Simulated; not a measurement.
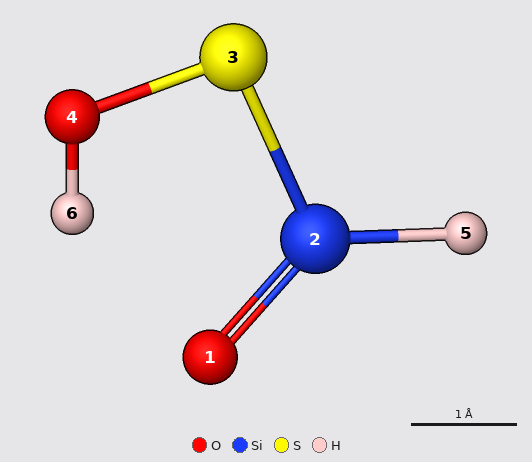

Computed geometry: PBE0-D4/def2-TZVP optimisation. No frequency run is at hand to confirm it as a minimum.

Give the bond lengths.

| bond | length (Å) | order |
| --- | --- | --- |
| O1–Si2 | 1.525 | double |
| Si2–S3 | 2.074 | single |
| Si2–H5 | 1.478 | single |
| S3–O4 | 1.654 | single |
| O4–H6 | 0.981 | single |

Time and hardware: the PBE0-D4/def2-TZVP relaxation behind this (6 atoms in its input) needed 49 s (wall time) on 2 threads of Intel Xeon. The host was shared, so the time is rough. The program was a development build.
